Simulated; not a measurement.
**Run report: GeH₂S₂, nudged elastic band**

The run: nudged elastic band of GeH₂S₂. Method and program: RKS PBE-D4/def2-TZVP.

It belongs to a series of runs on one base structure; here: band between the two ends.

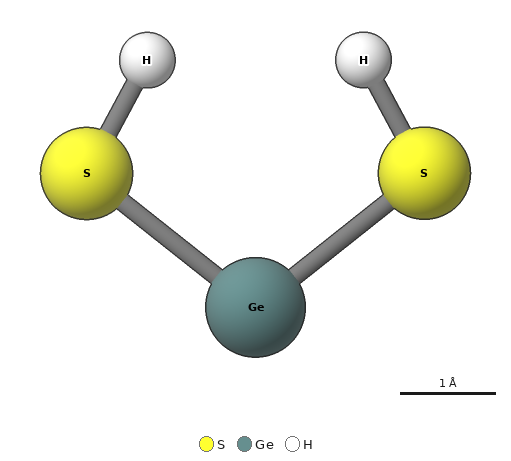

**Figure 1.** The starting structure (ball-and-stick view, seen at a tilt). Sticks mark near contacts.

### The input
```yaml
crystal:
  periodic: [false, false, false]
  atoms:
    - { symbol: S, position_ang: [-1.609653, -0.53892, -0.559633] }
    - { symbol: Ge, position_ang: [-0.669817, 1.440105, 0.036959] }
    - { symbol: S, position_ang: [1.464568, 0.862612, 0.553364] }
    - { symbol: H, position_ang: [-0.554741, -1.369035, -0.379717] }
    - { symbol: H, position_ang: [1.419442, -0.468462, 0.307527] }
basis:
  gaussian: { orbitals: def2-TZVP }
hamiltonian:
  xc: pbe
  dispersion: d4
neb:
  order_check: false
  images: 7
  f_tol: 0.05
  max_iterations: 60
  initial_path: idpp
  final_atoms:
    - { symbol: S, position_ang: [-0.75626209, -1.09032227, -0.40218609] }
    - { symbol: Ge, position_ang: [-0.5842445, 1.12636974, 0.01727613] }
    - { symbol: S, position_ang: [1.60016328, 1.11524654, 0.62441193] }
    - { symbol: H, position_ang: [-2.06295274, -1.01689455, -0.75417929] }
    - { symbol: H, position_ang: [1.85309504, -0.20809946, 0.47317732] }
```

Machine: 2 threads of Arm Neoverse V1, 24 GiB of memory available, shared host.

Command:
```bash
dft run input.yaml --threads 2 --pin off --max-ram 3072MiB --backend cpu --events-out ev --progress --plain --runs-dir out
```

### Output
```
Engine: dft, aarch64-unknown-linux-gnu
Functional definition: PBE
  parameter kappa = 0.804
  parameter beta = 0.06672455060314922
  exchange = pbe_x(kappa = kappa, mu = beta*pi^2/3)
  correlation = pbe_c(beta = beta)
968 factors; their error is unknown
mean field evaluation 1: about -78203.7091 eV, gradient 3.3e1 eV
mean field evaluation 2: about -78193.9411 eV, gradient 6.9e1 eV
mean field evaluation 4: about -78205.9331 eV, gradient 3.9e0 eV
mean field evaluation 8: about -78205.9743 eV, gradient 5.3e-2 eV
mean field evaluation 16: about -78205.9556 eV, gradient 5.2e-5 eV
mean field -78205.95557599 eV, -2874.0158575171 hartree, gradient 5.2e-5 eV, S^2 0.000000; 0 other end points of the search recorded, 0 dependent functions left out
the calculation of the forces begins
reference -78205.95560522 eV, -2874.0158585913 hartree; 33, 33 occupied and 101, 101 virtual orbitals, 968 factors
968 factors; their error is unknown
mean field evaluation 32: about -78206.0575 eV, gradient 6.3e-5 eV
mean field -78206.05751014 eV, -2874.0196035281 hartree, gradient 6.3e-5 eV, S^2 0.000000; 0 other end points of the search recorded, 0 dependent functions left out
[... from here on the field's lines of each further geometry are left out, up to the last ...]
NEB iter   1: max|band force component| = 2.401e0 eV/Å  barrier→ = 1.3833 eV  barrier← = 1.4844 eV  Δτ_max = 0.1961 Å  (240 SCF iters)
NEB iter   2: max|band force component| = 1.261e0 eV/Å  barrier→ = 0.9845 eV  barrier← = 1.0855 eV  Δτ_max = 0.1853 Å  (228 SCF iters)
NEB iter   3: max|band force component| = 8.494e-1 eV/Å  barrier→ = 0.6433 eV  barrier← = 0.7444 eV  Δτ_max = 0.2000 Å  (216 SCF iters)
NEB iter   4: max|band force component| = 4.104e-1 eV/Å  barrier→ = 0.4175 eV  barrier← = 0.5185 eV  CI = image 4  Δτ_max = 0.2000 Å  (214 SCF iters)
NEB iter   5: max|band force component| = 2.964e-1 eV/Å  barrier→ = 0.3245 eV  barrier← = 0.4256 eV  CI = image 4  Δτ_max = 0.1737 Å  (205 SCF iters)
NEB iter   6: max|band force component| = 3.416e-1 eV/Å  barrier→ = 0.2928 eV  barrier← = 0.3938 eV  CI = image 4  Δτ_max = 0.0722 Å  (199 SCF iters)
NEB iter   7: max|band force component| = 1.869e-1 eV/Å  barrier→ = 0.2859 eV  barrier← = 0.3869 eV  CI = image 4  Δτ_max = 0.0203 Å  (197 SCF iters)
NEB iter   8: max|band force component| = 5.889e-2 eV/Å  barrier→ = 0.2824 eV  barrier← = 0.3834 eV  CI = image 4  Δτ_max = 0.0278 Å  (191 SCF iters)
the calculation of the forces begins
reference -78206.01208426 eV, -2874.0179341577 hartree; 33, 33 occupied and 101, 101 virtual orbitals, 968 factors
968 factors; their error is unknown
mean field -78205.67415863 eV, -2874.0055156200 hartree, gradient 2.5e-5 eV, S^2 0.000000; 1 other end points of the search recorded, 0 dependent functions left out
the calculation of the forces begins
reference -78205.67418845 eV, -2874.0055167156 hartree; 33, 33 occupied and 101, 101 virtual orbitals, 968 factors
NEB iter   9: max|band force component| = 4.679e-2 eV/Å  barrier→ = 0.2821 eV  barrier← = 0.3831 eV  CI = image 4  Δτ_max = 0.0000 Å  (390 SCF iters)
```

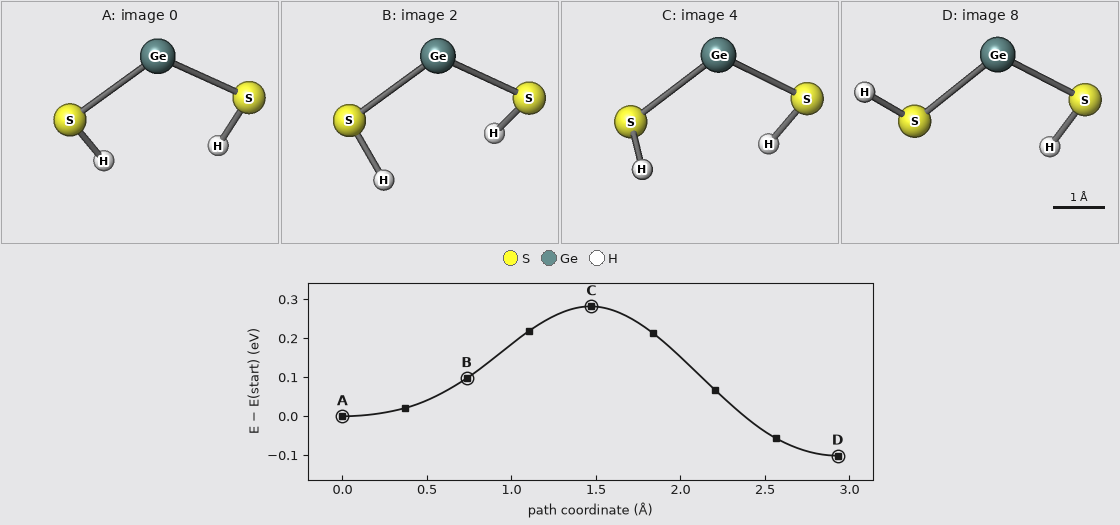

**Figure 2.** Images of the last band (counted from 0; ball-and-stick, seen at a tilt) above the energy along the path; the line is a cubic interpolation that uses the forces. The highest image is number 4, 0.282 eV above the start and 0.383 eV above the end (the climbing image); the end lies 0.101 eV below the start. The path is 2.93 Å long. The band converged in 9 iterations.

```
Total energy: -78205.82500447 eV, -2874.0110591022 hartree
Atom 0 at    -0.924054    -0.965941    -0.943776 Å, force     0.013255    -0.009412     0.008031 eV/Å
Atom 1 at    -0.977123     1.002264     0.298336 Å, force    -0.010292     0.006684     0.012082 eV/Å
Atom 2 at     1.246905     1.341471     0.556414 Å, force    -0.006269    -0.012601    -0.012154 eV/Å
Atom 3 at    -0.907338    -1.696016     0.200141 Å, force    -0.000244     0.016438    -0.010937 eV/Å
Atom 4 at     1.611409     0.244522    -0.152615 Å, force     0.003549    -0.001109     0.002978 eV/Å
Dipole moment:    -0.051239     0.011073     0.172566 e Å
this run last wrote the band of iteration 9 to [file]
```

### The last band as extended XYZ (Å, eV, eV/Å)
```
5
Properties=species:S:1:pos:R:3:forces:R:3 image=0 energy=-78206.10709
S    -1.6097   -0.5389   -0.5596   -0.0039   0.0019   0.0014
Ge   -0.6698    1.4401    0.0370    0.0041  -0.0083  -0.0007
S     1.4646    0.8626    0.5534    0.0011   0.0054   0.0002
H    -0.5547   -1.3690   -0.3797    0.0018   0.0019  -0.0021
H     1.4194   -0.4685    0.3075   -0.0031  -0.0009   0.0012
5
Properties=species:S:1:pos:R:3:forces:R:3 image=1 energy=-78206.08619
S    -1.5227   -0.6457   -0.6704   -0.0336   0.0031   0.0524
Ge   -0.7664    1.3758    0.0499   -0.0011   0.0144  -0.0198
S     1.3843    0.9340    0.6408   -0.0050   0.0009  -0.0164
H    -0.5543   -1.4396   -0.1556    0.0597   0.0108  -0.0580
H     1.5090   -0.2982    0.0937   -0.0199  -0.0292   0.0418
5
Properties=species:S:1:pos:R:3:forces:R:3 image=2 energy=-78206.00925
S    -1.3808   -0.7568   -0.8060   -0.1200   0.0138   0.1041
Ge   -0.8593    1.2688    0.1317   -0.0146   0.0693  -0.0793
S     1.3374    1.0256    0.6723   -0.0333  -0.0469   0.0179
H    -0.6286   -1.5228    0.0177    0.1913   0.0238  -0.0889
H     1.5811   -0.0885   -0.0572   -0.0234  -0.0600   0.0461
5
Properties=species:S:1:pos:R:3:forces:R:3 image=3 energy=-78205.88802
S    -1.1802   -0.8596   -0.9108   -0.1366  -0.0130   0.0485
Ge   -0.9309    1.1314    0.2410   -0.0439   0.1139  -0.0683
S     1.3048    1.1694    0.6331   -0.0275  -0.0849   0.0394
H    -0.7520   -1.6118    0.1314    0.2087   0.0312  -0.0415
H     1.6081    0.0968   -0.1363   -0.0007  -0.0472   0.0218
5
Properties=species:S:1:pos:R:3:forces:R:3 image=4 energy=-78205.82497
S    -0.9241   -0.9659   -0.9438    0.0133  -0.0094   0.0080
Ge   -0.9771    1.0023    0.2983   -0.0103   0.0067   0.0121
S     1.2469    1.3415    0.5564   -0.0063  -0.0126  -0.0122
H    -0.9073   -1.6960    0.2001   -0.0002   0.0164  -0.0109
H     1.6114    0.2445   -0.1526    0.0035  -0.0011   0.0030
5
Properties=species:S:1:pos:R:3:forces:R:3 image=5 energy=-78205.89347
S    -0.6575   -1.0759   -0.8775    0.1692   0.0184   0.0589
Ge   -1.0067    0.8921    0.2964    0.0237  -0.0747   0.0891
S     1.1600    1.5258    0.4454    0.0084   0.0601  -0.0887
H    -1.0700   -1.7902    0.1963   -0.2256  -0.0513  -0.0531
H     1.6240    0.3746   -0.1021    0.0243   0.0475  -0.0062
5
Properties=species:S:1:pos:R:3:forces:R:3 image=6 energy=-78206.03835
S    -0.4278   -1.1793   -0.7093    0.1544   0.0092   0.1625
Ge   -1.0273    0.8002    0.2816    0.0380  -0.0793   0.1041
S     1.0592    1.6812    0.3082   -0.0048   0.0516  -0.1107
H    -1.2059   -1.8935    0.1359   -0.2384  -0.0543  -0.1454
H     1.6515    0.5176   -0.0579    0.0508   0.0728  -0.0105
5
Properties=species:S:1:pos:R:3:forces:R:3 image=7 energy=-78206.16373
S    -0.2592   -1.2688   -0.4716    0.0760  -0.0261   0.1227
Ge   -1.0419    0.7165    0.2984    0.0101  -0.0239   0.0601
S     0.9536    1.7856    0.1801   -0.0076   0.0204  -0.0466
H    -1.2900   -1.9837    0.0350   -0.1242  -0.0246  -0.1095
H     1.6873    0.6767   -0.0834    0.0456   0.0543  -0.0266
5
Properties=species:S:1:pos:R:3:forces:R:3 image=8 energy=-78206.20813
S    -0.6587   -1.1624   -0.3755    0.0014   0.0014   0.0006
Ge   -0.6835    1.0692   -0.0033   -0.0008   0.0000  -0.0002
S     1.4953    1.2656    0.5920    0.0001  -0.0004   0.0000
H    -1.9680   -1.2132   -0.7217   -0.0017  -0.0008  -0.0006
H     1.8647   -0.0329    0.4670    0.0010  -0.0002   0.0002
```

### Key numbers

```json
{"quantity": "outcome", "value": "converged"}
{"quantity": "highest image above the start", "value": "0.282 eV"}
{"quantity": "highest image above the end", "value": "0.383 eV"}
{"quantity": "wall time", "value": "2 min (CPU time 3.9 min)"}
{"quantity": "peak memory", "value": "0.17 GiB"}
```

### Notes

Whether the highest image is a saddle point, and of what order, was not checked.
